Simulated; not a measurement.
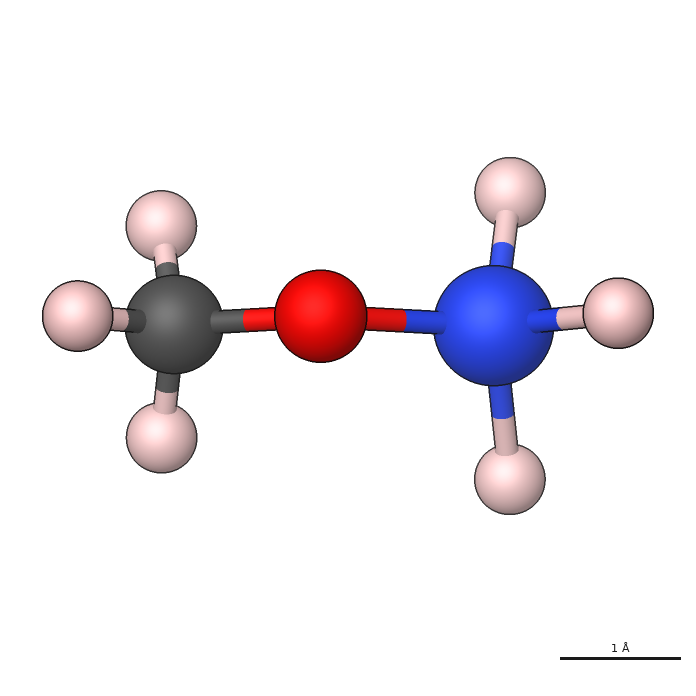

Ball-and-stick drawing of a structure. Every bond is drawn as one stick, whatever its order. Colours: silicon blue, hydrogen pink, oxygen red, carbon dark grey.

The computed structure is the end point of a PBE0-D4/def2-TZVP optimisation.

> Count the atoms of each element.

CH6OSi, 9 atoms: 1 carbon, 6 hydrogen, 1 oxygen and 1 silicon.

> Which point group does it belong to?

Cs.

Cost: a run of the PBE0-D4/def2-TZVP relaxation behind this (9 atoms in its input) took 7 s of wall time on 4 threads of Arm Neoverse V2. The host was shared, and the program was a development build.
